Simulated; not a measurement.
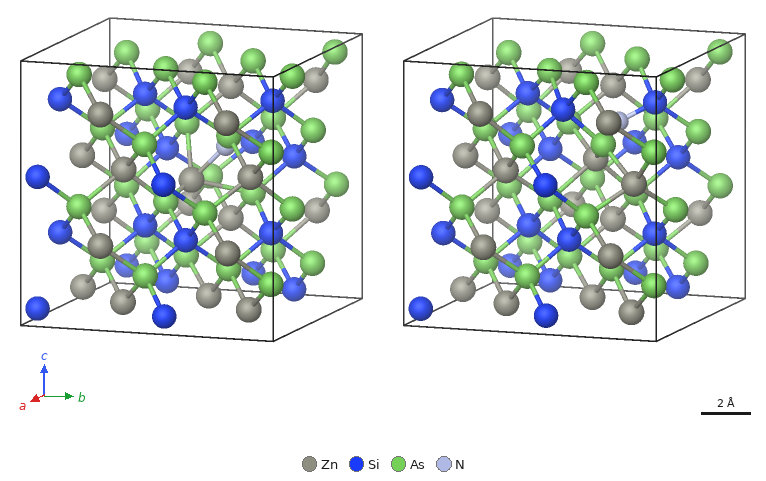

Two geometries of a defect cell of composition Zn16Si16As32N, drawn at one scale. One is the start of a relaxation, the other its converged end. The picture is a ball-and-stick view of the cell of the calculation, reduced to other axes (origin shifted), seen slightly off an axis. Lengths and directions refer to the drawn axes.

All numbers below come from an electronic-structure code, DFT, PBEsol, PAW, plane waves. Set-up: plane-wave cutoff 420 eV; k-point mesh 1 × 1 × 1; mesh shifted by (0.25, 0.25, 0.25); collinear spin; atoms relaxed in a fixed cell; force threshold 0.03 eV/Å; at most 80 steps.

**Which of the two is the end point?**

The right one is the relaxed one. After 24 geometry steps the energy has fallen by 8.266 eV per cell of the calculation. The largest force component goes from 19 to 0.016 eV/Å. The largest moves, 1.30 Å, are those of Zn and N atoms. By element the largest moves are Zn 1.30 Å, N 1.29 Å, As 0.68 Å, Si 0.29 Å. The lattice vectors keep their values. Some distances before and after: N–Si 2.895 → 1.692 Å, As–N 2.651 → 3.703 Å, As–Zn 1.695 → 2.586 Å, As–Zn 3.365 → 2.547 Å. New bonds form: N–Si (2.89 → 1.69 Å). Among the angles between lasting bonds that change: Zn–N–As 125.5° → 80.3°, As–Zn–N 65.4° → 109.0°, As–Zn–As 132.3° → 101.9°. The run may lie on a higher electronic state than the lowest, so the end point isn't shown to be the ground-state structure. Cost: 68 s on 1 × NVIDIA GB300 Max-Q with 8 threads of Arm Neoverse-V2, peak memory 2.3 GiB.
